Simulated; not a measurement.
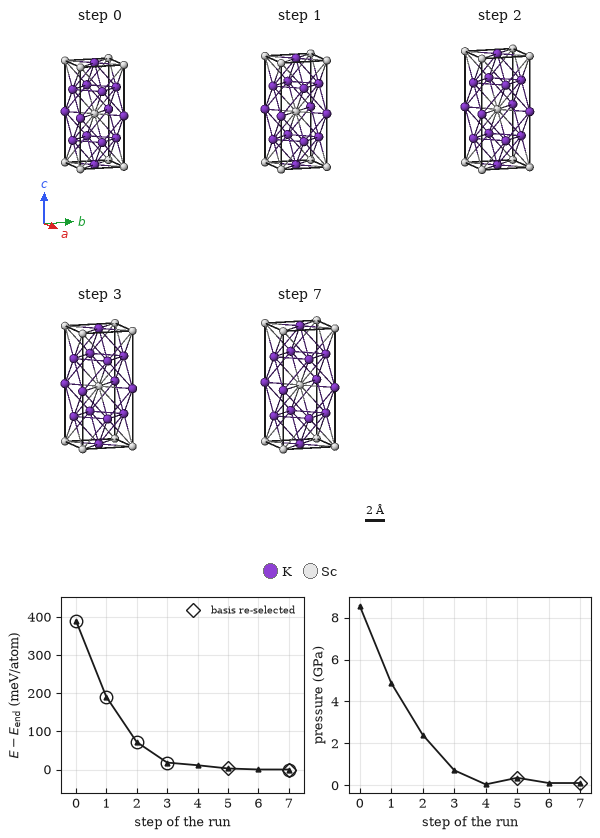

Frames of a relaxation of crystalline K3Sc (built on the TiAl3 (D0_22)_139 type) (coarse preliminary run), marked on the history of the run. Style: ball-and-stick. Shown: the conventional cell (2 times the calculation's cell), slightly off an axis. Lengths and directions refer to the drawn axes.

Case: TiAl3 (D0_22) type (I4/mmm, No. 139).

These are results of DFT PBE, scalar-relativistic, plane waves, PAW, not measurements.

The input:
```yaml
crystal:
  lattice:
    - [-2.4399388009, 2.4399388009, 5.450252906]
    - [2.4399388009, -2.4399388009, 5.450252906]
    - [2.4399388009, 2.4399388009, -5.450252906]
  atoms:
    - { symbol: K, position: [0.5, 0.5, 0.0] }
    - { symbol: K, position: [0.25, 0.75, 0.5] }
    - { symbol: K, position: [0.75, 0.25, 0.5] }
    - { symbol: Sc, position: [0.0, 0.0, 0.0] }
basis:
  ecutwfc: 420
kpoints:
  mp_grid: { grid: [6, 6, 6] }
hamiltonian:
  xc: pbe
scf:
  occupations: { method: gaussian, width: 0.1 }
  lower_state_search: "off"
output:
  forces: true
  stress: true
  eigenvalues: true
relax:
  adjacent_minimum: "off"
  f_tol: 0.04
  max_steps: 70
  cell: { stress_tol: 0.4 }
```

Command:
```bash
dft run input.yaml --threads 1 --pin off --max-ram 2560MiB --backend cpu --events-out ev --progress --plain --runs-dir out
```

Describe the path.

Answer. No atom moves by more than 0.005 Å relative to the cell. Cell: a = b 4.880 → 5.792 Å (+18.7 %), c 10.901 → 12.657 Å (+16.1 %). Volume +63.6 %. Among the contacts that change: K1–Sc4 3.451 → 4.096 Å, K2–K3 3.451 → 4.096 Å, K1–K2 3.658 → 4.290 Å, K2–Sc4 3.658 → 4.290 Å. The space group stays I4/mmm (No. 139). The energy falls by 391 meV per atom in 5 accepted moves (7 points after the start). All forces vanish by symmetry, so only the cell relaxes. The pressure goes from 8.57 to 0.11 GPa. The SCF was repeated twice at an unchanged geometry on a basis and grid sized afresh for the cell, which shifted the energy by 8.5 meV per atom at most. Energy changes below include the shifts from bases selected anew. From step 0 to 1: volume +15.0 %, energy −200 meV per atom. From step 1 to 2: volume +14.4 %, energy −118 meV per atom. From step 2 to 3: volume +13.4 %, energy −53.8 meV per atom. From step 3 to 7: volume +9.7 %, energy −18.2 meV per atom.

```csv
step,"E − E(0), meV/atom","pressure, GPa","volume, Å³/atom",note
0,0.00,8.57,32.447,
1,-200.05,4.88,37.328,
2,-318.51,2.41,42.686,
3,-372.34,0.72,48.404,
4,-379.30,0.05,51.351,
5,-387.78,0.36,51.351,"same geometry, new basis"
6,-390.47,0.11,53.083,
7,-390.52,0.11,53.083,"same geometry, new basis"
```

Cost: the PBE cell relaxation behind this (4 atoms in its input) took 52 s (wall time) on one thread of Arm Neoverse V1, with a peak memory of 0.53 GiB. The host was shared with other jobs. The program was a development build.
